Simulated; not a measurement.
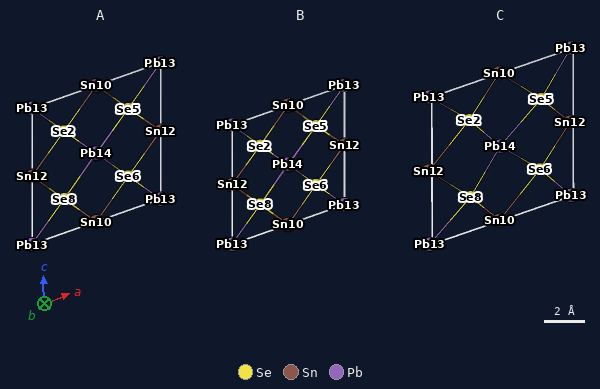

3 geometries from one relaxation of crystalline SnPbSe₂ (a generated structure, set up in P1) (coarse preliminary run), in shuffled order. The picture is a ball-and-stick view of the cell of the calculation, reduced to other axes, seen along the b axis. Lengths and directions refer to the drawn axes.

Case: elements placed on the rock salt lattice with unlike neighbours.

Theory: DFT PBE, scalar-relativistic, plane waves, PAW. Set-up: plane-wave cutoff 420 eV; k-point mesh 2 × 2 × 2; occupations gaussian; smearing width 0.1 eV; mesh shifted by (0.5, 0.5, 0.5); no spin polarisation; cell and atoms relaxed; force threshold 0.04 eV/Å; at most 50 steps.

Order the frames from highest to lowest energy.

Answer. B, A, C. They are steps 0, 3, 22, at +2814 meV per atom, +284 meV per atom relative to the last. The largest move relative to the cell is that of a Sn atom, 0.20 Å roughly along [−3 2 0]. By element the largest moves are Sn 0.20 Å, Se 0.19 Å, Pb 0.15 Å. The drawn cell changes as follows: a 7.046 → 8.800 Å (+24.9 %), b 7.046 → 8.667 Å (+23.0 %), c 7.046 → 8.701 Å (+23.5 %), α 60.0° → 60.1°, β 60.0° → 60.6°, γ 60.0° → 60.5°; the volume changes by +91.4 %. Among the contacts that change: Se–Sn 2.466 → 3.333 Å, Se–Sn 2.488 → 3.335 Å, Se–Sn 2.509 → 3.331 Å, Se–Sn 2.532 → 3.322 Å. Among the angles between lasting bonds that change: Se–Pb–Se 179.6° → 169.4°, Pb–Se–Pb 179.5° → 169.4°, Se–Pb–Se 179.3° → 169.4°. Within 0.06 Å the space group is P-1 at the start and Pm at the end; at a tighter tolerance small leftover displacements or strains of the cell lower it. Over 18 accepted moves (22 points after the start) the energy falls by 2814 meV per atom. The largest force component goes from 1.2 to 0.017 eV/Å. The pressure goes from 115.01 to −0.06 GPa. The line search rejected the trial steps at points 17, 19 of the run. The SCF was repeated twice at an unchanged geometry on a basis and grid sized afresh for the cell, which shifted the energy by 60.0 meV per atom at most. The run took 100 s on 4 threads of Intel(R) Xeon(R) 6975P-C (Granite Rapids), on a shared host, peak memory 1.6 GiB.
